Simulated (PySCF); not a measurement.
**Geometry relaxation of C₃H₄AlN**

The run: geometry relaxation of C₃H₄AlN, SMILES C#[C][AlH2-][N+]#C. Method and program: PBE0-D3(BJ)/def2-SVP geometry optimisation, gas phase (PySCF 2.14.0).

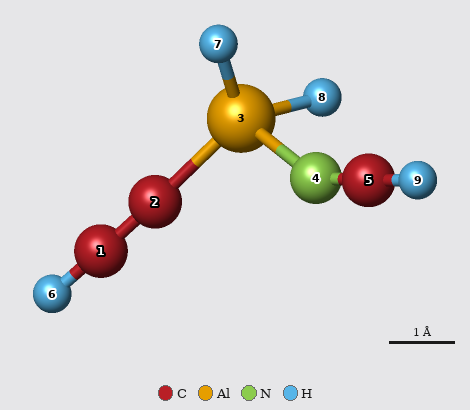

**Figure 1.** The structure as given in the input (ball-and-stick view, seen at a tilt; atoms are numbered from 1 in the order of the input). Sticks mark near contacts.

Input:
```
{"job": {"xc": "PBE0", "basis": "def2-SVP", "d3": "d3bj", "grid": 1, "shake": 0.01, "kind": "geom"}, "charge": 0, "multiplicity": 1}
C     -2.852370    -0.079010    -0.086840
C     -1.717270     0.268800     0.030200
Al     0.106240     0.891080     0.249960
N      1.305090    -0.691800    -0.207240
C      2.288610    -1.202710    -0.307220
H     -3.885610    -0.341270    -0.203700
H      0.759820     1.007840     1.691960
H      0.822770     1.798650    -0.833580
H      3.230530    -1.668750    -0.367270
```

The first line tells a small driver script what to run in PySCF; the rest is the geometry in Å.

Hardware: 1 CPU thread, shared host.

Launch command:
```bash
OMP_NUM_THREADS=1 python <driver script> task.json out
```

Output:
```
step   0  E = -413.27517211  max force = 0.085607
step   1  E = -413.28365580  max force = 0.015508
step   2  E = -413.28432553  max force = 0.004999
step   3  E = -413.28537385  max force = 0.012423
step   4  E = -413.28580435  max force = 0.010395
step   5  E = -413.28612448  max force = 0.002549
step   6  E = -413.28620504  max force = 0.002152
step   7  E = -413.28622291  max force = 0.001270
step   8  E = -413.28623741  max force = 0.000316
optimisation converged
```

Trajectory as extended XYZ (Å, eV, eV/Å), 9 frames, from step=0 to step=8:
```
9
Properties=species:S:1:pos:R:3:forces:R:3 step=0 energy=-11245.79024
C    -2.8524   -0.0790   -0.0868   -2.9607  -0.7622  -0.3354
C    -1.7173    0.2688    0.0302    3.1945   0.9657   0.3435
Al    0.1062    0.8911    0.2500   -0.0387  -0.0483   0.0245
N     1.3051   -0.6918   -0.2072   -4.4021   2.3887   0.4624
C     2.2886   -1.2027   -0.3072    3.6266  -2.1264  -0.3986
H    -3.8856   -0.3413   -0.2037   -0.0932  -0.1166   0.0033
H     0.7598    1.0078    1.6920   -0.1788   0.0571   0.2655
H     0.8228    1.7987   -0.8336   -0.1736   0.2159  -0.2265
H     3.2305   -1.6687   -0.3673    1.0259  -0.5739  -0.1387
9
Properties=species:S:1:pos:R:3:forces:R:3 step=1 energy=-11246.02109
C    -2.8418   -0.1382   -0.1074    0.2842   0.1236   0.0159
C    -1.6820    0.2336    0.0111   -0.2376  -0.1113  -0.0517
Al    0.0974    0.9340    0.2545    0.1336   0.0695   0.0724
N     1.3726   -0.6447   -0.1880    0.7974  -0.2681  -0.0420
C     2.3605   -1.2298   -0.3084   -0.7454   0.3456   0.1045
H    -3.8643   -0.4450   -0.2141   -0.1054  -0.0687  -0.0112
H     0.6176    1.1088    1.7553   -0.0428  -0.0178   0.0180
H     0.7003    1.9262   -0.8413   -0.0704  -0.0097  -0.0537
H     3.2982   -1.7611   -0.3952   -0.0136  -0.0631  -0.0523
9
Properties=species:S:1:pos:R:3:forces:R:3 step=2 energy=-11246.03932
C    -2.8142   -0.1557   -0.1143   -0.0180   0.0038  -0.0158
C    -1.6649    0.2386    0.0150   -0.0119  -0.0235  -0.0059
Al    0.1070    0.9659    0.2709    0.0667   0.0164   0.0244
N     1.3760   -0.6184   -0.1729    0.2570   0.0649   0.0387
C     2.3348   -1.2374   -0.3093   -0.2010  -0.0138   0.0057
H    -3.8296   -0.4926   -0.2309    0.0220  -0.0128   0.0023
H     0.6194    1.1473    1.7737   -0.0389  -0.0087   0.0026
H     0.6894    1.9533   -0.8408   -0.0493  -0.0047  -0.0240
H     3.2407   -1.8174   -0.4249   -0.0267  -0.0215  -0.0280
9
Properties=species:S:1:pos:R:3:forces:R:3 step=3 energy=-11246.06784
C    -2.7192   -0.2147   -0.1318   -0.1871  -0.1312  -0.0437
C    -1.6019    0.2504    0.0262    0.1691   0.0809   0.0457
Al    0.1374    1.0608    0.3099   -0.0708  -0.0923  -0.0592
N     1.3883   -0.5366   -0.1333   -0.4155   0.6388   0.2012
C     2.2489   -1.2659   -0.3149    0.4065  -0.6027  -0.2012
H    -3.7011   -0.6350   -0.2741    0.0552   0.0450   0.0111
H     0.6060    1.2598    1.8221    0.0081   0.0187  -0.0094
H     0.6618    2.0453   -0.8320    0.0149   0.0104   0.0294
H     3.0383   -1.9804   -0.5056    0.0195   0.0324   0.0260
9
Properties=species:S:1:pos:R:3:forces:R:3 step=4 energy=-11246.07956
C    -2.6523   -0.2600   -0.1452   -0.1365  -0.1341  -0.0381
C    -1.5579    0.2517    0.0321    0.1241   0.0886   0.0639
Al    0.1543    1.1172    0.3336   -0.0947  -0.1184  -0.0905
N     1.3943   -0.4824   -0.1099   -0.2610   0.5345   0.1869
C     2.1818   -1.2838   -0.3213    0.2370  -0.5174  -0.2036
H    -3.6113   -0.7250   -0.3032    0.0469   0.0564   0.0107
H     0.6089    1.3320    1.8469    0.0087   0.0247  -0.0080
H     0.6493    2.1025   -0.8194    0.0352   0.0261   0.0395
H     2.8913   -2.0685   -0.5472    0.0402   0.0395   0.0391
9
Properties=species:S:1:pos:R:3:forces:R:3 step=5 energy=-11246.08827
C    -2.5692   -0.3170   -0.1564   -0.0136  -0.0647  -0.0121
C    -1.5033    0.2481    0.0382    0.0144   0.0502   0.0255
Al    0.1753    1.1753    0.3493   -0.1001  -0.0806  -0.0560
N     1.4079   -0.4208   -0.0897    0.0349   0.1293   0.0605
C     2.0945   -1.3061   -0.3330   -0.0445  -0.1311  -0.0852
H    -3.5035   -0.8231   -0.3281    0.0073   0.0337   0.0063
H     0.5982    1.4087    1.8680    0.0258   0.0228  -0.0041
H     0.6470    2.1770   -0.7986    0.0363   0.0154   0.0335
H     2.7115   -2.1585   -0.5833    0.0395   0.0248   0.0317
9
Properties=species:S:1:pos:R:3:forces:R:3 step=6 energy=-11246.09046
C    -2.5636   -0.3262   -0.1580    0.0326  -0.0110   0.0023
C    -1.5008    0.2450    0.0384   -0.0222   0.0168   0.0133
Al    0.1737    1.1771    0.3495   -0.0513  -0.0402  -0.0303
N     1.4123   -0.4126   -0.0886    0.1107  -0.0599  -0.0072
C     2.0831   -1.3102   -0.3378   -0.1069   0.0557  -0.0054
H    -3.4988   -0.8290   -0.3300   -0.0092   0.0094   0.0007
H     0.6032    1.4192    1.8656    0.0073   0.0073  -0.0009
H     0.6505    2.1855   -0.7900    0.0198   0.0108   0.0131
H     2.6989   -2.1650   -0.5826    0.0192   0.0112   0.0143
9
Properties=species:S:1:pos:R:3:forces:R:3 step=7 energy=-11246.09095
C    -2.5673   -0.3250   -0.1568    0.0192  -0.0096   0.0012
C    -1.5036    0.2446    0.0380   -0.0109   0.0139   0.0049
Al    0.1723    1.1740    0.3466   -0.0378  -0.0275  -0.0162
N     1.4148   -0.4134   -0.0903    0.0653  -0.0257  -0.0019
C     2.0861   -1.3103   -0.3388   -0.0631   0.0241  -0.0065
H    -3.5048   -0.8243   -0.3269   -0.0073   0.0059   0.0009
H     0.6005    1.4155    1.8634    0.0082   0.0056  -0.0003
H     0.6534    2.1852   -0.7887    0.0133   0.0059   0.0086
H     2.7070   -2.1624   -0.5800    0.0132   0.0074   0.0094
9
Properties=species:S:1:pos:R:3:forces:R:3 step=8 energy=-11246.09134
C    -2.5733   -0.3240   -0.1562   -0.0021  -0.0049   0.0007
C    -1.5085    0.2439    0.0368    0.0017   0.0061   0.0019
Al    0.1690    1.1688    0.3442   -0.0019  -0.0039  -0.0036
N     1.4182   -0.4139   -0.0921   -0.0036   0.0147   0.0032
C     2.0895   -1.3102   -0.3404    0.0051  -0.0162  -0.0043
H    -3.5145   -0.8175   -0.3240    0.0009   0.0019   0.0003
H     0.6025    1.4115    1.8598   -0.0025  -0.0012   0.0010
H     0.6569    2.1830   -0.7857    0.0010   0.0020   0.0002
H     2.7187   -2.1578   -0.5757    0.0015   0.0016   0.0007
```

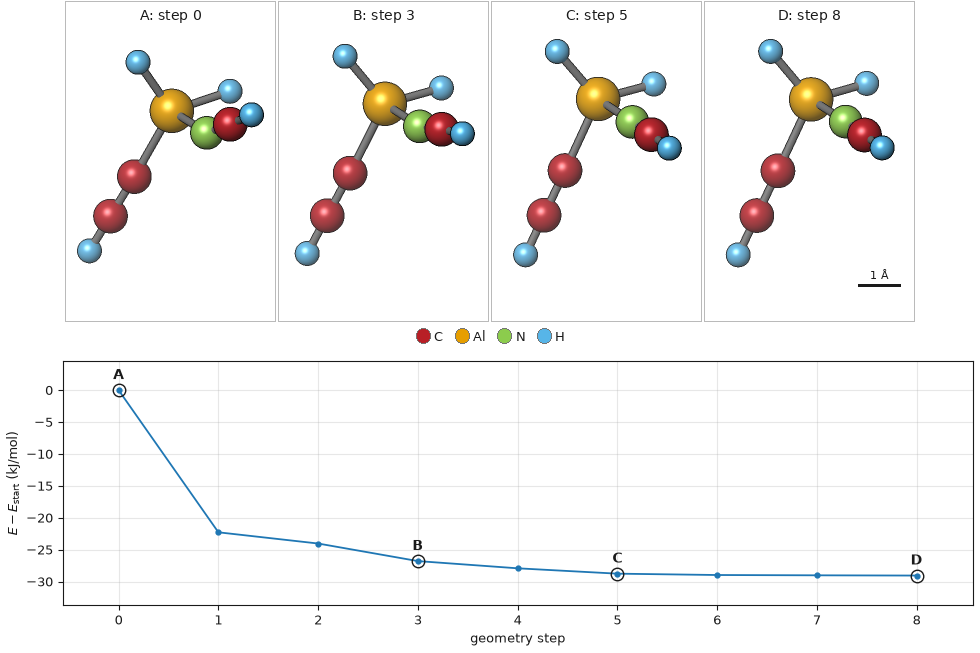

**Figure 2.** Frames of the relaxation (ball-and-stick view, seen at a tilt) above the curves, on which the letters mark them (steps are counted from 0).

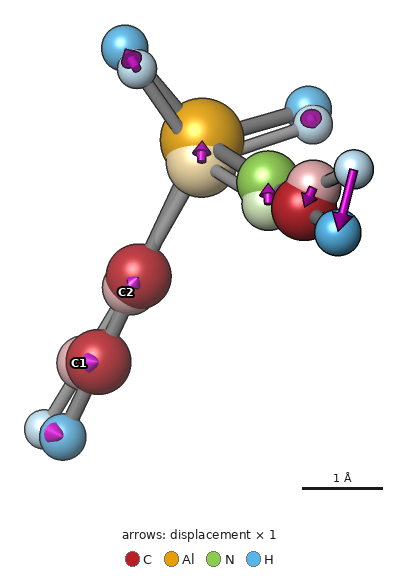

**Figure 3.** Start (faint) and end (solid) with the displacements as pink arrows, at true length (ball-and-stick view, seen at a tilt). The two geometries are laid on each other by the best rigid fit. The energy falls by 29.1 kJ/mol in 8 geometry steps. Largest force component: 4.4 eV/Å at the start, 0.016 eV/Å at the end. The atom that moves furthest after the best rigid fit is H9 (0.82 Å). Largest moves by element: H 0.82 Å, C 0.33 Å, Al 0.30 Å, N 0.29 Å. Among the contacts that change: N4–C5 1.113 → 1.147 Å, C1–C2 1.193 → 1.222 Å, C5–H9 1.053 → 1.082 Å, Al3–N4 2.038 → 2.063 Å. Among the angles that change: Al3–N4–C5 153.7° → 178.6°, C2–Al3–N4 106.2° → 97.1°, N4–Al3–H7 91.1° → 98.8°. (Atoms are counted from 1 in the order of the input.)

Results in brief:

```tsv
quantity	value
outcome	converged
total energy	−413.286237 hartree
dipole moment	6.68 D
point group	Cs
wall time	25 s
peak memory	0.38 GiB
```

Hardware used: one thread of Arm Neoverse V1. The machine was shared with other jobs.
